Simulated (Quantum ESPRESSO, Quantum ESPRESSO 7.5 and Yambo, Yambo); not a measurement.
# Quasiparticle gap of SnS2 (1T monolayer) in Yambo

How does a plane-wave GW calculation on SnS2 (1T monolayer) run from the first input to the gap?

Program: Quantum ESPRESSO 7.5 and Yambo 5.3.0. Level of theory: PBE and many-body steps on it, plane waves. Results are calculated unless marked as measured.

**1. Set-up**

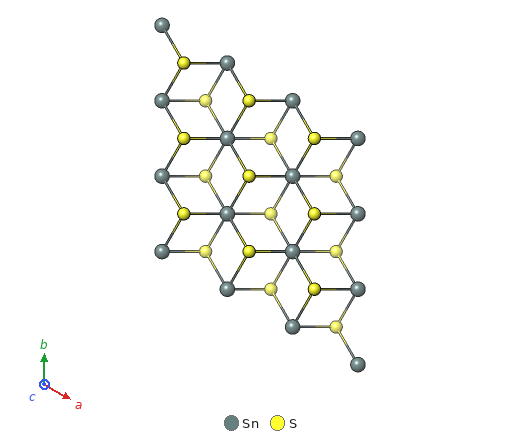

The cell as given, from above (tin teal, sulfur yellow). 3×3×1 cells are drawn. Some periodic images of atoms are drawn too.

The cell holds 3 atoms: 1 Sn and 2 S. Cell: a = 3.705 Å, b = 3.705 Å, c = 15.000 Å, α = 90.0°, β = 90.0°, γ = 120.0°. Vacuum lies along c.

Coordinates:

```cif
data_structure
_symmetry_space_group_name_H-M 'P 1'
_symmetry_Int_Tables_number 1
_cell_length_a 3.7050
_cell_length_b 3.7050
_cell_length_c 15.0000
_cell_angle_alpha 90.000
_cell_angle_beta 90.000
_cell_angle_gamma 120.000
_cell_volume 178.32
loop_
_atom_site_label
_atom_site_type_symbol
_atom_site_fract_x
_atom_site_fract_y
_atom_site_fract_z
_atom_site_occupancy
Sn1 Sn 0.00000 0.00000 0.50000 1
S2 S 0.33333 0.66667 0.59869 1
S3 S 0.66667 0.33333 0.40131 1
```

The structure was relaxed with PBE. The runs that relaxed it are not among those shown.

**2. Ground state**

This step: Quantum ESPRESSO 7.5; DFT, PBE, plane waves, norm-conserving pseudopotentials.

The ground-state density comes first.

pw.in

```
&control
  calculation = 'scf'
  prefix = 'x'
  outdir = 'o'
  pseudo_dir = 'pseudo'
/
&system
  ibrav = 0
  nat = 3
  ntyp = 2
  ecutwfc = 84.0
  nbnd = 22
  force_symmorphic = .true.
/
&electrons
  conv_thr = 1e-10
  electron_maxstep = 80
  mixing_beta = 0.5
/
ATOMIC_SPECIES
  Sn 118.71 Sn.upf
  S 32.06 S.upf
CELL_PARAMETERS angstrom
  3.7049653027 -0.0000000002 0.0000000000
  -1.8524826512 3.2085940724 0.0000000000
  0.0000000000 0.0000000000 15.0000000000
ATOMIC_POSITIONS crystal
  Sn 0.0000000000 0.0000000000 0.5000000000
  S 0.3333333333 0.6666666667 0.5986856542
  S 0.6666666667 0.3333333333 0.4013143458
K_POINTS automatic
  9 9 1 0 0 0
```

Launch:

```
$ OMP_NUM_THREADS=1 mpirun -n 8 pw.x -nk 8 -in pw.in > pw.out
```

What it wrote:

```text
Program PWSCF v.7.5 starts

     This program is part of the open-source Quantum ESPRESSO suite
     for quantum simulation of materials; please cite
         "P. Giannozzi et al., J. Phys.:Condens. Matter 21 395502 (2009);
         "P. Giannozzi et al., J. Phys.:Condens. Matter 29 465901 (2017);
         "P. Giannozzi et al., J. Chem. Phys. 152 154105 (2020);
     in publications or presentations arising from this work. More details at
     Message from routine setup:
     using ibrav=0 with symmetry is DISCOURAGED, use correct ibrav instead

     G-vector sticks info

     bravais-lattice index     =            0
     lattice parameter (alat)  =       7.0014  a.u.
     unit-cell volume          =    1203.3356 (a.u.)^3
     number of atoms/cell      =            3
     number of atomic types    =            2
     number of electrons       =        34.00
     number of Kohn-Sham states=           22
     kinetic-energy cutoff     =      84.0000  Ry
     charge density cutoff     =     336.0000  Ry
     scf convergence threshold =      1.0E-10
     mixing beta               =       0.5000
     number of iterations used =            8  plain     mixing
     Exchange-correlation= PBE
                           (   1   4   3   4   0   0   0)

     celldm(1)=   7.001370  celldm(2)=   0.000000  celldm(3)=   0.000000
     celldm(4)=   0.000000  celldm(5)=   0.000000  celldm(6)=   0.000000

     crystal axes: (cart. coord. in units of alat)
               a(1) = (   1.000000  -0.000000   0.000000 )
               a(2) = (  -0.500000   0.866025   0.000000 )
               a(3) = (   0.000000   0.000000   4.048621 )

     reciprocal axes: (cart. coord. in units 2 pi/alat)
               b(1) = (  1.000000  0.577350 -0.000000 )
               b(2) = (  0.000000  1.154701 -0.000000 )
               b(3) = ( -0.000000 -0.000000  0.246998 )
     Pseudo is Norm-conserving + core correction, Zval = 22.0
     Generated using ONCVPSP code by D. R. Hamann
     Using radial grid of 1628 points,  6 beta functions with:
     Pseudo is Norm-conserving + core correction, Zval =  6.0
     Generated using ONCVPSP code by D. R. Hamann
     Using radial grid of 1146 points,  6 beta functions with:
     Sn               22.00   118.71000     Sn( 1.00)
     S                 6.00    32.06000     S ( 1.00)

     12 Sym. Ops., with inversion, found

   Cartesian axes

     site n.     atom                  positions (alat units)
         1        Sn     tau(   1) = (   0.0000000   0.0000000   2.0243105  )
         2        S      tau(   2) = (  -0.0000000   0.5773503   2.4238513  )
         3        S      tau(   3) = (   0.5000000   0.2886751   1.6247697  )

     number of k points=    12
                       cart. coord. in units 2pi/alat
        k(    1) = (   0.0000000   0.0000000   0.0000000), wk =   0.0246914
        k(    2) = (   0.0000000   0.1283001   0.0000000), wk =   0.1481481
        k(    3) = (   0.0000000   0.2566001   0.0000000), wk =   0.1481481
        k(    4) = (   0.0000000   0.3849002   0.0000000), wk =   0.1481481
        k(    5) = (   0.0000000   0.5132002   0.0000000), wk =   0.1481481
        k(    6) = (   0.1111111   0.1924501   0.0000000), wk =   0.1481481
        k(    7) = (   0.1111111   0.3207501   0.0000000), wk =   0.2962963
        k(    8) = (   0.1111111   0.4490502   0.0000000), wk =   0.2962963
        k(    9) = (   0.1111111   0.5773503   0.0000000), wk =   0.1481481
        k(   10) = (   0.2222222   0.3849002   0.0000000), wk =   0.1481481
        k(   11) = (   0.2222222   0.5132002   0.0000000), wk =   0.2962963
        k(   12) = (   0.3333333   0.5773503   0.0000000), wk =   0.0493827

     Dense  grid:   125187 G-vectors     FFT dimensions: (  45,  45, 180)

     Initial potential from superposition of free atoms

     starting charge      33.9984, renormalised to      34.0000
     Starting wfcs are   21 randomized atomic wfcs +    1 random wfcs

     per-process dynamical memory:    97.6 Mb

     Self-consistent Calculation

     iteration #  1     ecut=    84.00 Ry     beta= 0.50

     Threshold (ethr) on eigenvalues was too large:
     Diagonalizing with lowered threshold

     total energy              =    -487.33430170 Ry
     estimated scf accuracy    <       0.13701228 Ry

     iteration #  2     ecut=    84.00 Ry     beta= 0.50

     total energy              =    -487.36248282 Ry
     estimated scf accuracy    <       0.03143106 Ry

     iteration #  3     ecut=    84.00 Ry     beta= 0.50

     total energy              =    -487.36932543 Ry
     estimated scf accuracy    <       0.00343174 Ry

     iteration #  4     ecut=    84.00 Ry     beta= 0.50

     total energy              =    -487.36970032 Ry
     estimated scf accuracy    <       0.00038707 Ry

     iteration #  5     ecut=    84.00 Ry     beta= 0.50

     total energy              =    -487.36971682 Ry
     estimated scf accuracy    <       0.00001526 Ry

     iteration #  6     ecut=    84.00 Ry     beta= 0.50

     total energy              =    -487.36972084 Ry
     estimated scf accuracy    <       0.00000101 Ry

     iteration #  7     ecut=    84.00 Ry     beta= 0.50

     total energy              =    -487.36972109 Ry
     estimated scf accuracy    <       0.00000008 Ry

     iteration #  8     ecut=    84.00 Ry     beta= 0.50

     total energy              =    -487.36972110 Ry
     estimated scf accuracy    <       0.00000003 Ry

     iteration #  9     ecut=    84.00 Ry     beta= 0.50

     total energy              =    -487.36972110 Ry
     estimated scf accuracy    <          6.1E-10 Ry

     iteration # 10     ecut=    84.00 Ry     beta= 0.50

     total energy              =    -487.36972111 Ry
     estimated scf accuracy    <          2.3E-10 Ry

     iteration # 11     ecut=    84.00 Ry     beta= 0.50

     End of self-consistent calculation

          k = 0.0000 0.0000 0.0000 ( 15641 PWs)   bands (ev):

  -130.2407 -86.0157 -86.0157 -86.0130 -22.2291 -22.2291 -22.1961 -22.1729
   -22.1729 -14.6974 -13.0124  -6.2774  -2.2021  -1.9342  -1.9342  -1.5747
    -1.5747   0.8249   2.3262   3.9262   3.9262   4.8757

          k = 0.0000 0.1283 0.0000 ( 15663 PWs)   bands (ev):

  -130.2408 -86.0157 -86.0157 -86.0129 -22.2354 -22.2229 -22.1915 -22.1771
   -22.1727 -14.5677 -12.9217  -6.3248  -2.8190  -2.2879  -2.1446  -2.0462
    -1.4791   1.2564   2.9110   3.8010   4.2076   5.1554

          k = 0.0000 0.2566 0.0000 ( 15634 PWs)   bands (ev):

  -130.2407 -86.0159 -86.0157 -86.0129 -22.2537 -22.2094 -22.1895 -22.1753
   -22.1690 -14.1930 -12.6901  -6.6175  -4.1052  -2.9058  -2.8521  -2.0186
    -1.5042   1.2009   3.3362   4.5912   4.7617   5.4450

          k = 0.0000 0.3849 0.0000 ( 15634 PWs)   bands (ev):

     [... further k-points ...]

     highest occupied, lowest unoccupied level (ev):    -1.4791    0.1481

!    total energy              =    -487.36972111 Ry
     estimated scf accuracy    <          9.2E-11 Ry

     The total energy is the sum of the following terms:
     one-electron contribution =   -1257.90756525 Ry
     hartree contribution      =     619.66937787 Ry
     xc contribution           =     -66.73088927 Ry
     ewald contribution        =     217.59935555 Ry

     convergence has been achieved in  11 iterations

     XML data file, charge density, pseudopotentials, collected wavefunctions

=------------------------------------------------------------------------------=
   JOB DONE.
=------------------------------------------------------------------------------=
```

The job ended after 21 s (8 MPI ranks of Arm Neoverse V2, shared host; peak memory 1.1 GiB).

Numbers from this step:

```
total energy               : -6631.0029 eV
gap                        : 1.627 eV
k of the valence top       : 0, 0.1111, 0
k of the conduction bottom : 0, 0.4444, 0
least direct gap           : 1.844 eV
```

The gap is indirect, with the least direct gap 0.22 eV higher.

**3. Empty states on the mesh, 6×6×1 mesh, 100 bands**

The sums over transitions need many empty states on a uniform mesh; this step solves for them.

pw.in: that of step 2 with these lines changed.

```diff
@@ -1,3 +1,3 @@
 &control
-  calculation = 'scf'
+  calculation = 'nscf'
   prefix = 'x'
@@ -11,3 +11,3 @@
   ecutwfc = 84.0
-  nbnd = 22
+  nbnd = 100
   force_symmorphic = .true.
@@ -15,5 +15,6 @@
 &electrons
-  conv_thr = 1e-10
+  conv_thr = 1e-9
   electron_maxstep = 80
-  mixing_beta = 0.5
+  diago_full_acc = .true.
+  diago_thr_init = 5e-6
 /
@@ -31,2 +32,2 @@
 K_POINTS automatic
-  9 9 1 0 0 0
+  6 6 1 0 0 0
```

Launch:

```
$ OMP_NUM_THREADS=1 mpirun -n 8 pw.x -nk 4 -in pw.in > pw.out
```

What it wrote:

```text
[banner, memory and clock lines left out]
Program PWSCF v.7.5 starts

     Atomic positions and unit cell read from directory:
     o/x.save/

     Message from routine setup:
     using ibrav=0 with symmetry is DISCOURAGED, use correct ibrav instead

     bravais-lattice index     =            0
     lattice parameter (alat)  =       7.0014  a.u.
     unit-cell volume          =    1203.3356 (a.u.)^3
     number of atoms/cell      =            3
     number of atomic types    =            2
     number of electrons       =        34.00
     number of Kohn-Sham states=          100
     kinetic-energy cutoff     =      84.0000  Ry
     charge density cutoff     =     336.0000  Ry
     Exchange-correlation= PBE
                           (   1   4   3   4   0   0   0)

     celldm(1)=   7.001370  celldm(2)=   0.000000  celldm(3)=   0.000000
     celldm(4)=   0.000000  celldm(5)=   0.000000  celldm(6)=   0.000000

     crystal axes: (cart. coord. in units of alat)
               a(1) = (   1.000000  -0.000000   0.000000 )
               a(2) = (  -0.500000   0.866025   0.000000 )
               a(3) = (   0.000000   0.000000   4.048621 )

     reciprocal axes: (cart. coord. in units 2 pi/alat)
               b(1) = (  1.000000  0.577350 -0.000000 )
               b(2) = (  0.000000  1.154701 -0.000000 )
               b(3) = ( -0.000000 -0.000000  0.246998 )
     Pseudo is Norm-conserving + core correction, Zval = 22.0
     Generated using ONCVPSP code by D. R. Hamann
     Using radial grid of 1628 points,  6 beta functions with:
     Pseudo is Norm-conserving + core correction, Zval =  6.0
     Generated using ONCVPSP code by D. R. Hamann
     Using radial grid of 1146 points,  6 beta functions with:
     Sn               22.00   118.71000     Sn( 1.00)
     S                 6.00    32.06000     S ( 1.00)

     12 Sym. Ops., with inversion, found

   Cartesian axes

     site n.     atom                  positions (alat units)
         1        Sn     tau(   1) = (   0.0000000   0.0000000   2.0243105  )
         2        S      tau(   2) = (  -0.0000000   0.5773503   2.4238513  )
         3        S      tau(   3) = (   0.5000000   0.2886751   1.6247697  )

     number of k points=     7
                       cart. coord. in units 2pi/alat
        k(    1) = (   0.0000000   0.0000000   0.0000000), wk =   0.0555556
        k(    2) = (   0.0000000   0.1924501   0.0000000), wk =   0.3333333
        k(    3) = (   0.0000000   0.3849002   0.0000000), wk =   0.3333333
        k(    4) = (  -0.0000000  -0.5773503   0.0000000), wk =   0.1666667
        k(    5) = (   0.1666667   0.2886751   0.0000000), wk =   0.3333333
        k(    6) = (   0.1666667   0.4811252   0.0000000), wk =   0.6666667
        k(    7) = (   0.3333333   0.5773503   0.0000000), wk =   0.1111111

     Dense  grid:   125187 G-vectors     FFT dimensions: (  45,  45, 180)

     The potential is recalculated from file :
     o/x.save/charge-density

     Starting wfcs are   21 randomized atomic wfcs +   79 random wfcs

     Band Structure Calculation

     End of band structure calculation

          k = 0.0000 0.0000 0.0000 ( 15641 PWs)   bands (ev):

  -130.2408 -86.0158 -86.0158 -86.0130 -22.2292 -22.2292 -22.1962 -22.1730
   -22.1730 -14.6974 -13.0124  -6.2774  -2.2021  -1.9343  -1.9343  -1.5747
    -1.5747   0.8248   2.3261   3.9261   3.9261   4.8757   5.2000   6.6533
[...]
32.9618  32.9718  32.9718  33.0760

          k = 0.0000 0.1925 0.0000 ( 15646 PWs)   bands (ev):

[...]
32.6701  33.3382  33.8595  34.2946

          k = 0.0000 0.3849 0.0000 ( 15634 PWs)   bands (ev):

[...]
28.5430  29.0192  29.4857  29.5088  30.2677  30.2734  30.7127  30.7939
    31.1760  31.2667  31.8669  32.2465  32.2542  32.6290  33.2187  33.5147
    33.5357  33.7320  33.7390  34.2215

          k =-0.0000-0.5774 0.0000 ( 15632 PWs)   bands (ev):

     [... further k-points ...]

     highest occupied, lowest unoccupied level (ev):    -1.4729    0.0902

     XML data file, pseudopotentials, collected wavefunctions
```

Wall time 24 s (8 MPI ranks); peak memory 1 GiB.

This step gave:

- gap: 1.563 eV
- k of the valence top: 0, 0.1667, 0
- k of the conduction bottom: 0, -0.5, 0
- least direct gap: 1.797 eV
- k points computed: 7
- lowest point of the top converged band, above the valence top: 34.55 eV

On this mesh the gap is 1.563 eV.

**4. Conversion and set-up**

This step: Yambo 5.3.0; conversion and set-up on PBE, plane waves, norm-conserving pseudopotentials.

The states are converted to the many-body program's format and the q mesh is built.

Launch:

```
$ (cd o/x.save; p2y > p2y.log; mv SAVE ../..); yambo > setup.log
```

What it wrote:

```text
 Yambo, version 5.3.0

 [02] CORE Variables Setup
 =========================

  [02.01] Unit cells
  ==================

  Cell kind             :  HCP
  Atoms in the cell     :  Sn  S
  number of Sn atoms    :  1
  number of S  atoms    :  2

  List of atomic masses
  Mass of Sn    :  118.7100
  Mass of S     :  32.06000

  List of atomic coordinates    : [cc]
  Sn1       :   0.00000   0.00000  14.17295  order 1
  S1       : -0.16110E-09   4.0422       16.970      order 2
  S2       :   3.50068   2.02112  11.37561  order 3

  Alat factors          :   7.00137   6.06336  28.34589 [a.u.]
  Direct lattice volume :   1203.34    [a.u.]
  Direct lattice vectors:  A[ 1 ]  A[ 2 ]  A[ 3 ]
   A[ 1 ]:   1.0000     -0.62333E-10   0.0000      [iru]
    7.0014     -0.37795E-09   0.0000      [cc]
   A[ 2 ]: -0.500000  1.000000  0.000000  [iru]
  -3.500685  6.063364  0.000000  [cc]
   A[ 3 ]:  0.000000  0.000000  1.000000  [iru]
    0.00000   0.00000  28.34589  [cc]

  Recip. lattice volume :  0.206136 [a.u.]
  Recip. lattice vectors:  B[ 1 ]  B[ 2 ]  B[ 3 ]
   B[ 1 ]:  1.000000  0.500000  0.000000  [iku]
   0.897422  0.518127 -0.000000  [cc]
   B[ 2 ]:  0.62333E-10   1.0000       0.0000      [iku]
   0.55939E-10   1.0363      -0.0000      [cc]
   B[ 3 ]:  0.000000  0.000000  1.000000  [iku]
  -0.000000 -0.000000  0.221661  [cc]

  [02.02] Symmetries
  ==================

  Inversion symmetry    : yes
  Spatial inversion     : yes
  Inversion index       :   7
  K-space Time-reversal : no
  Magnetic symmetries   : no
  Group table correct   : yes
  Symmetries units      :  [cc]

   [S  1]:   1.0000      0.29294E-26   0.0000     -0.13273E-16   1.0000       0.0000       0.0000       0.0000       1.0000
   [S  2]:   1.0000     -0.10796E-09   0.0000     -0.93499E-10  -1.0000       0.0000       0.0000       0.0000      -1.0000
   [S  3]: -0.500000  0.866025  0.000000 -0.866025 -0.500000  0.000000  0.000000  0.000000  1.000000
[...]
[S 11]:  0.500000  0.866025  0.000000  0.866025 -0.500000  0.000000  0.000000  0.000000  1.000000
   [S 12]:  0.500000 -0.866025  0.000000 -0.866025 -0.500000  0.000000  0.000000  0.000000  1.000000

  [02.03] Reciprocal space
  ========================

  nG shells         :   5606
  nG charge         :  125187
  nG WFs            :  18625
  nC WFs            :  15646
  G-vecs. in first 80 shells:  [ Number ]
     1    3    5    7    9   15   27   29   41
    53   55   67   79   81   93   95  101  113
   125  137  149  151  163  175  181  193  205
[...]
787   811   823   835   847   871   873   885
  ...
  Shell energy in first 80 shells:  [ mHa ]
[...]
4583.32      4604.33      4642.78      4688.71      4815.10      4832.20      4856.77      4930.47      4962.15
    5053.30      5120.23      5148.36      5225.27      5330.66      5352.01      5446.37      5527.54      5685.27
[...]
K/Q-points units:
  rlu = crystal or reduced units; cc = cartesian coordinates; iku = interal k-units

  K [1]          [rlu]:  0.000000  0.000000  0.000000
         WF components:  15641
  K [2]          [rlu]:  0.66256E-26  0.16667       0.0000
         WF components:  15646
  K [3]          [rlu]:  0.13251E-25  0.33333       0.0000
         WF components:  15634
  K [4]          [rlu]: -0.99134E-26 -0.50000       0.0000
         WF components:  15632
  K [5]          [rlu]:  0.166667  0.166667  0.000000
         WF components:  15636
  K [6]          [rlu]:  0.166667  0.333333  0.000000
         WF components:  15646
  K [7]          [rlu]:  0.333333  0.333333  0.000000
         WF components:  15642

  [02.05] Energies & Occupations
  ==============================

  [X] === General ===
  [X] Electronic Temperature                        :  0.000000  0.000000 [eV K]
  [X] Bosonic    Temperature                        :  0.000000  0.000000 [eV K]
  [X] Finite Temperature mode                       : no
  [X] El. density                                   :  0.19067E+24 [cm-3]
  [X] Fermi Level                                   : -1.472907 [eV]

  [X] === Gaps and Widths ===
  [X] Conduction Band Min                           :  1.563148 [eV]
  [X] Valence Band Max                              :  0.000000 [eV]
  [X] Filled Bands                                  :  17
  [X] Empty Bands                                   :   18  100
  [X] Direct Gap                                    :  1.797267 [eV]
  [X] Direct Gap localized at k                     :   4
  [X] Indirect Gap                                  :  1.563148 [eV]
  [X] Indirect Gap between kpts                     :   2   4
  [X] Last valence band width                       :  0.560806 [eV]
  [X] 1st conduction band width                     :  1.274001 [eV]

  E @ K [1]:  [eV]
  -128.7679  -84.5429  -84.5429  -84.5401  -20.7563  -20.7563  -20.7233  -20.7001
[...]
occ @ K [1]
[...]
E @ K [2]:  [eV]
[...]
occ @ K [2]
[...]
E @ K [3]:  [eV]
[...]
occ @ K [3]
[...]
E @ K [4]:  [eV]
[...]
occ @ K [4]
[...]
E @ K [5]:  [eV]
[...]
occ @ K [5]
[...]
E @ K [6]:  [eV]
[...]
occ @ K [6]
[...]
E @ K [7]:  [eV]
[...]
occ @ K [7]
[...]
0.000000  0.000000  0.000000  0.000000  0.000000  0.000000  0.000000  0.000000
   0.000000  0.000000  0.000000  0.000000  0.000000  0.000000  0.000000  0.000000

 [03] Transferred momenta grid and indexing
 ==========================================

 IBZ Q-points                                      :   7
 BZ  Q-points                                      :   36

 K/Q-points units:
 rlu = crystal or reduced units; cc = cartesian coordinates; iku = interal k-units

 Q [1]          [rlu]:  0.000000  0.000000  0.000000
 Q [2]          [rlu]: -0.25544E-17  0.16667       0.0000
 Q [3]          [rlu]: -0.51087E-17  0.33333       0.0000
 Q [4]          [rlu]:  0.76631E-17 -0.50000       0.0000
 Q [5]          [rlu]:  0.166667  0.166667  0.000000
 Q [6]          [rlu]:  0.166667  0.333333  0.000000
 Q [7]          [rlu]:  0.333333  0.333333  0.000000

  [03.01] X indexes
  =================

   [03.01.01] Sigma indexes
   ========================

 [06] Game Over & Game summary
```

(Continued in part 2 of 2.)

[Paths, hosts, dates, memory and timing lines, banners, echoed tables and standing remarks are left out of the program output.]

[Logs are printed without paths, hosts, clocks, repeated set-up lines and the standing remarks that a program may print on its own settings, such as how far it seeks lower states.]

[Runs of the session that timed out or met a known fault of the program may be left out.]

[Hosts, paths, dates, database ids (printed as entryN), source tags and the programs' standing remarks are cut or masked in the printed files.]
